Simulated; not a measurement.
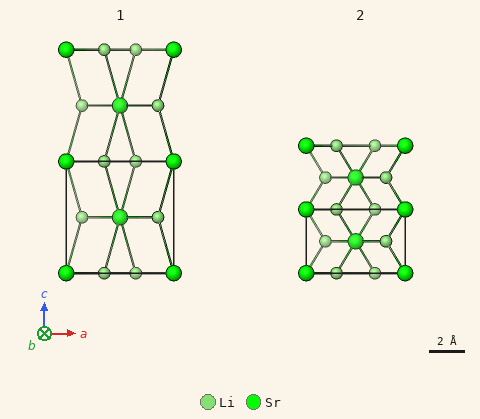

Two geometries of crystalline SrLi2 (built on the rutile_136 type) (coarse preliminary run), drawn at one scale. One is the start of a relaxation, the other its converged end. A ball-and-stick model of the cell of the calculation, repeated 1 × 1 × 2 with one cell outlined, seen along the b axis.

These are results of DFT PBE, scalar-relativistic, plane waves, PAW, not measurements. (plane-wave cutoff 420 eV; k-point mesh 4 × 4 × 6; occupations gaussian; smearing width 0.1 eV; no spin polarisation; cell and atoms relaxed; force threshold 0.04 eV/Å; at most 70 steps)

### Which one is relaxed?

Structure 1 is the relaxed one. Case: rutile type (P4_2/mnm, No. 136). The largest moves relative to the cell, 0.42 Å, are those of Li atoms. Sr stays in place. The drawn cell changes as follows: a = b 5.724 → 6.218 Å (+8.6 %), c 3.687 → 6.464 Å (+75.3 %); the volume changes by +106.9 %. Among the contacts that change: Li–Sr 2.422 → 3.479 Å, Li–Sr 2.477 → 3.108 Å, Li–Li 3.141 → 2.577 Å. Among the angles between lasting bonds that change: Sr–Li–Sr 99.1° → 136.5°, Li–Sr–Li 99.1° → 136.5°, Sr–Li–Sr 130.4° → 111.7°. The space group stays P4_2/mnm (No. 136). The energy falls by 957 meV per atom in 17 accepted moves (20 points after the start). Largest force component: 0.43 eV/Å at the start, 0.0045 eV/Å at the end. The pressure goes from 15.71 to 0.05 GPa. The line search rejected the trial step at point 12 of the run. At 2 points the geometry stayed and the basis and grid were re-selected for the new cell (energy shift of 74.5 meV per atom at most each time). The run took 54 s on 1 thread of Intel(R) Xeon(R) 6975P-C (Granite Rapids), on a shared host, peak memory 0.51 GiB.
